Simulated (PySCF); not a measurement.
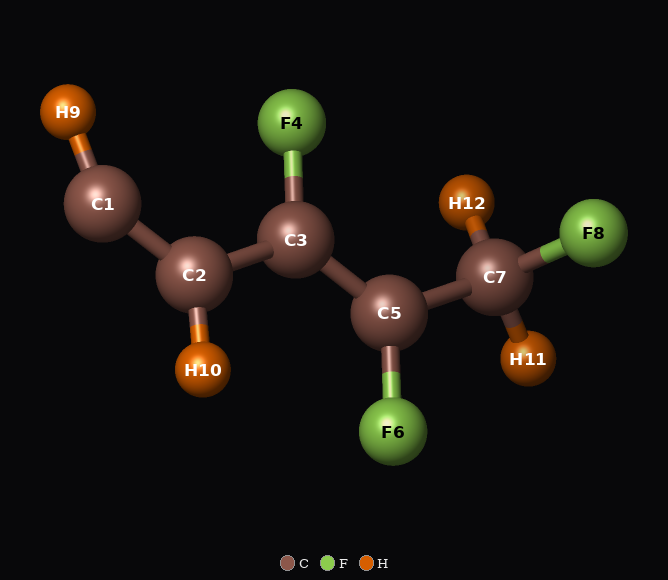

State: neutral, doublet. Computed geometry: GFN2-xTB optimisation. No frequency run is at hand to confirm it as a minimum. Method: UKS B3LYP, pcH-1 on C F H, non-relativistic (PySCF 2.14.0). Fermi-contact and spin-dipolar terms alone, no spin-orbit part.

**Which nucleus has the largest dipolar (anisotropic) hyperfine coupling?**

13C at C1: principal values −86.2, −58.4, 144.5 MHz.

List the isotropic and dipolar parts for the nuclei with the largest dipolar parts, one of each equivalent set.

```tsv
atom	isotope	a_iso (MHz)	dipolar part (MHz)
C1	13C	333.4	−86.2, −58.4, 144.5
H9	1H	31.8	−33.5, −8.4, 42.0
F6	19F	−8.4	−30.2, 11.8, 18.5
C2	13C	−3.4	−19.5, 3.5, 16.0
F4	19F	5.8	−11.8, −1.3, 13.1
H10	1H	123.3	−6.7, −5.4, 12.1
C5	13C	−4.0	−11.7, 4.1, 7.6
F8	19F	−17.7	−11.0, 4.7, 6.3
```

Timing: the PySCF run behind this (12 atoms in its input) needed 55 s of wall time on one thread of Arm Neoverse V2, with a peak memory of 0.93 GiB. The host was shared, so the time is rough.
